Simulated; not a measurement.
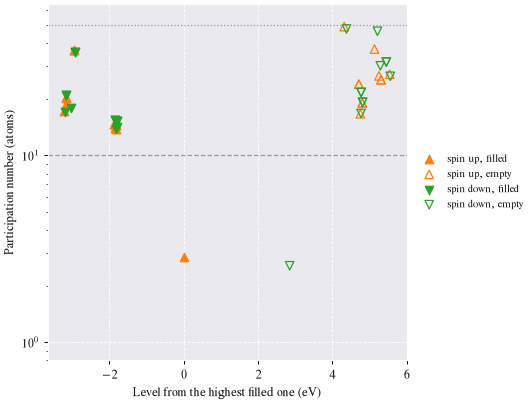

Levels near the gap of a 50-atom cell against the number of atoms over which each spreads (dotted: all atoms; dashed: a fifth of them). Host BN with Si on a site of B.

Structure: B24SiN25 (slab), 50 atoms in the cell.

Computed with an electronic-structure code: DFT, HSE06, PAW, plane waves, one k point, Γ, 420 eV cutoff, Fermi-Dirac smearing of 0.01 eV.

Question: Which of these levels are localised (under the dashed line)?

Answer: 2 of the 48 levels shown spread over less than a fifth of the cell: 0.00 eV (spin up, filled, over about 3 atoms, mostly Si) and 2.85 eV (spin down, empty, over about 3 atoms, mostly Si).

Question: What is the spin state?

Answer: The cell's moment is 1.0 μB.

One k point in a finite cell, so levels carry errors of tenths of an eV.

The HSE06 single point behind this (50 atoms in its input) needed 63 s of wall time on one NVIDIA H100 GPU, with 2 threads of AMD EPYC 7R13. The host was shared, so the time is rough. The program was a development build.
